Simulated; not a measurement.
Consider C2H6CdClN (SMILES C[N](C)[Cd][Cl]).

```xyz
11

C    -1.1806    0.4139   -0.5112
N    -0.0704    0.0440    0.3319
C     0.3420   -1.3183    0.0992
Cd    1.3284    1.4199    0.7475
Cl    2.8356    2.9834    1.4247
H    -0.9658    0.3505   -1.5916
H    -1.5195    1.4310   -0.2973
H    -2.0319   -0.2565   -0.3185
H     0.6759   -1.5172   -0.9334
H    -0.5001   -1.9993    0.2956
H     1.1520   -1.6083    0.7737
```

Geometry: PBE0-D4/def2-TZVP; core potentials replace the inner electrons of Cd.

Level of theory: RKS PBE0-D4/def2-TZVPP.

Question: What can the converged electron density and electron localisation function tell about the bonding?

Answer: C–N (1.44 Å): ρ at the midpoint is about 2 e/Å³; the ELF peaks at about 0.90 between the atoms, as expected for a covalent bond.
C–H (1.09 Å): ρ is about 2 e/Å³ halfway; the ELF climbs to about 1 towards the hydrogen, as it does in any bond to H: an ordinary covalent bond to hydrogen.

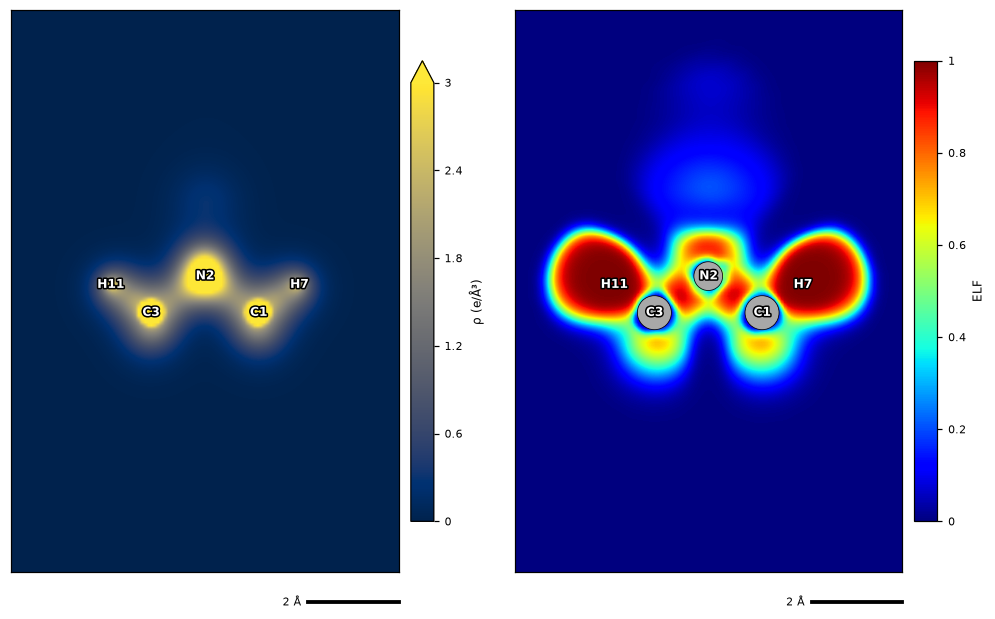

Computed electron density and electron localisation function on the plane of atoms N2, C3 and H11, in this order. Grey discs cover the atomic cores in the ELF map. 

Time and hardware: the PBE0-D4/def2-TZVPP single point behind this (11 atoms in its input) took 3.6 s of wall time on 4 threads of Arm Neoverse V2. Launch command: `dft run in.yaml --threads 4 --pin off --events-out ev --progress --plain --max-ram 11315MiB`. The host was shared, so the time is rough. The program was a development build.
